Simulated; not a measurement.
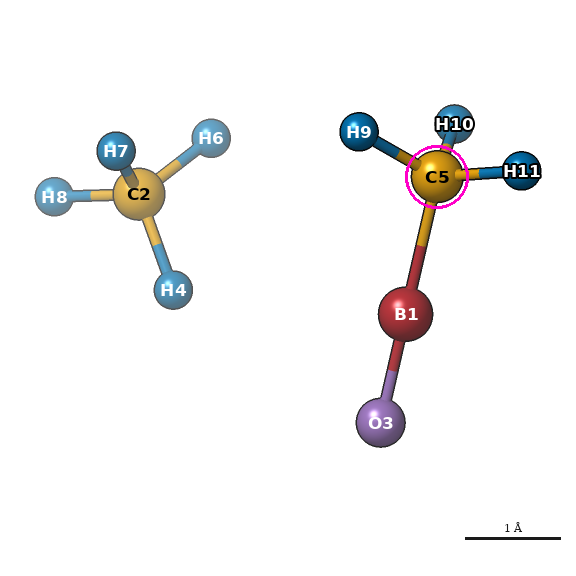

Orthographic view. Depth is shown by fading: the farther an atom, the more it takes the colour of the background. Computed geometry: PBE0-D4/def2-TZVP optimisation. No frequency run is at hand to confirm it as a minimum.

> Name the neighbours of the circled atom.

The circled atom is C5; it is bonded to B1, H9, H10, H11.

> Of C2 and H7, which is nearer the viewer?

H7; the bond to C2 points away from the viewer, so it looks shorter than its 1.09 Å.

> Which two atoms are farthest apart in space?

H8 and H11, 5.97 Å.

Cost: the PBE0-D4/def2-TZVP run behind this (11 atoms in its input) took 82 s (wall time) on 4 threads of Intel Xeon at 2.5 GHz. The host was shared with other jobs. The program was a development build.
